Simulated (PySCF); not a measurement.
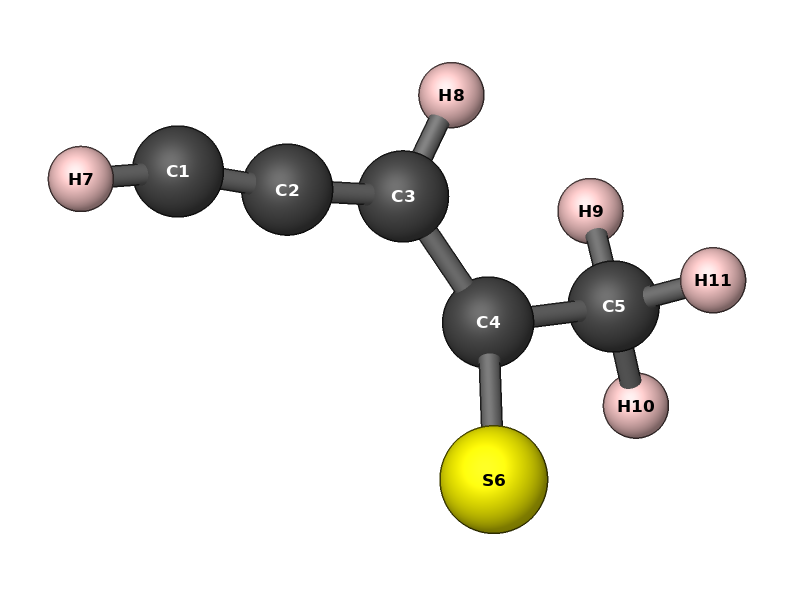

The questions are on isotropic NMR shieldings of the H atoms. State: charge −1, singlet. Geometry: a distorted geometry made from a computed GFN2-xTB structure, not a minimum. Level of theory: GIAO PBE0/pcSseg-1 NMR shielding, non-relativistic, gas phase (PySCF 2.14.0).

List the isotropic NMR shieldings of the H atoms.

```csv
atom,σ (ppm)
H7,27.69
H8,26.04
H9,28.90
H10,27.97
H11,28.00
```

Time and hardware: the PBE0/pcSseg-1 NMR shielding run behind this (11 atoms in its input) needed 16 s of wall time on one thread of Arm Neoverse V1, with a peak memory of 0.65 GiB. The host was shared with other jobs.
